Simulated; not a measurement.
# States layer by layer in ScCl₃ bilayer

The density of states of ScCl₃ bilayer, projected onto the atoms of each layer (r²SCAN-D4, 12 × 12 k-points in the plane). Symbols along the top name the layers, the dashed line is the valence edge. The brightest or darkest 1 % of values share one colour.

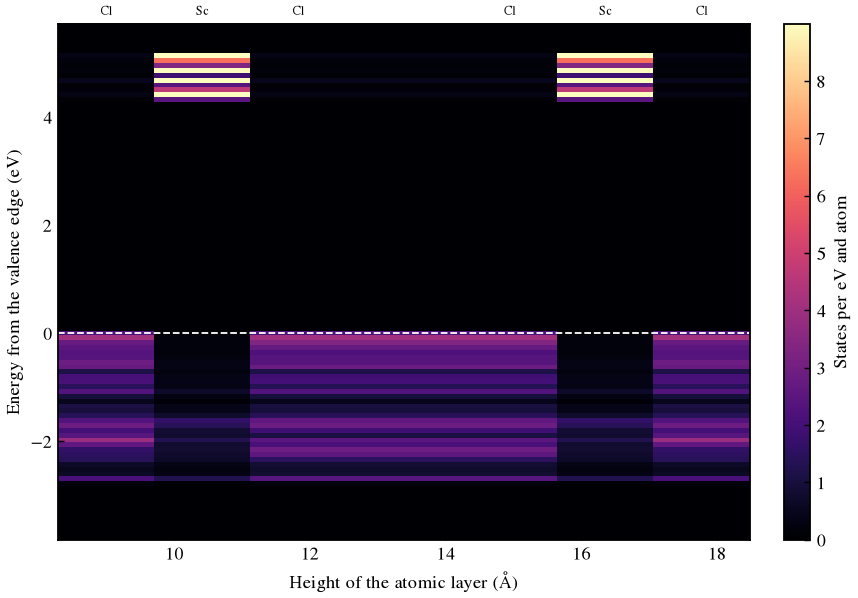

On this mesh of k-points the gap is 4.32 eV, and no layer has states in it. In the top 1 eV of the valence band the Cl layers at 9.0, 11.8, 14.9 and 17.8 Å have the most states per atom (2.39 per eV), in the lowest 1 eV of the conduction band the Sc layers at 10.4 and 16.4 Å (4.92). Only some of the empty bands were computed, so the map stops below the last of them and may lack states near its top. Whether such a sheet can be made isn't tested here.

Cost of the run (SCF, bands and DOS, r2SCAN-D4, ScCl3, 16 atoms, k-mesh 12×12×1, cutoff 500 eV): 4.4 min of wall time on 4 threads of Arm Neoverse V1, shared host.
